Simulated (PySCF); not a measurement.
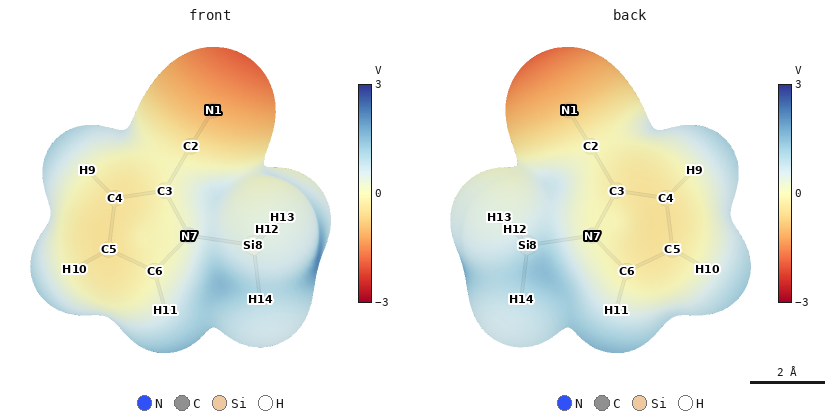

*C$_{5}$H$_{6}$N$_{2}$Si (SMILES N#Cc1cccn1[SiH3]). The electrostatic potential painted on the density surface at 0.002 e/bohr³, seen from the front and from behind; red is negative and blue positive.*

Geometry: PBE0-D3(BJ)/def2-SVP.

Level of theory: PBE0/pcSseg-1, SCF density, gas phase, non-relativistic (PySCF 2.14.0).

Input file:

```
{"job": {"kind": "nmr", "xc": "PBE0", "basis": "pcSseg-1"}, "charge": 0, "multiplicity": 1}
N     -1.189705     2.896572     0.765944
C     -0.471930     2.040601     0.446917
C      0.378536     0.977983     0.054752
C      1.759000     0.938738    -0.063152
C      2.097050    -0.365560    -0.489657
C      0.917590    -1.071248    -0.616075
N     -0.137909    -0.262986    -0.285603
Si    -1.868595    -0.715929    -0.300564
H      2.431513     1.768848     0.140585
H      3.095661    -0.750636    -0.683878
H      0.752179    -2.103452    -0.919474
H     -2.593953     0.143708    -1.272475
H     -2.430034    -0.555989     1.066428
H     -1.871371    -2.140626    -0.727038
```

Command:

```sh
OMP_NUM_THREADS=1 python probes_run.py task.json out
```

Which sites attract a positive test charge, and which a negative one?

Answer. A positive charge is drawn to the negative regions and a negative charge to the positive ones. The most negative region (about −1.8 V) lies over N1, the most positive (about +2.0 V) over Si8. N1 is a likely acceptor of a hydrogen bond.

What dipole moment does the calculation give?

Answer. Its dipole moment is 4.28 D.

The PBE0/pcSseg-1 NMR shielding run behind this (14 atoms in its input) needed 52 s of wall time on one thread of Arm Neoverse N1, with a peak memory of 0.81 GiB. The host was shared, so the time is rough.
